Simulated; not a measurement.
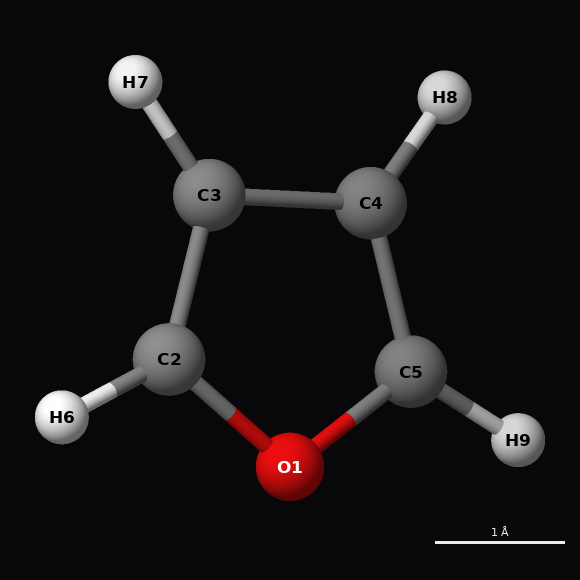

Source: calculation with the program.

Charge +1, doublet. Geometry: a fixed input geometry, not necessarily a minimum.

What is the geometry at C2?

Answer. C2 has 3 neighbours (O1 at 1.34, C3 at 1.34, H6 at 1.08 Å); the arrangement is trigonal planar.

Describe the coordination of atom 3.

Answer. C3 has 3 neighbours (C2 at 1.34, C4 at 1.44, H7 at 1.08 Å); the arrangement is trigonal planar.

What is the geometry at O1?

Answer. O1 has 2 neighbours (C2 at 1.34, C5 at 1.34 Å); the arrangement is bent.

What is the dihedral angle C5–O1–C2–C3?

Answer. 0° in size, that is syn (eclipsed).
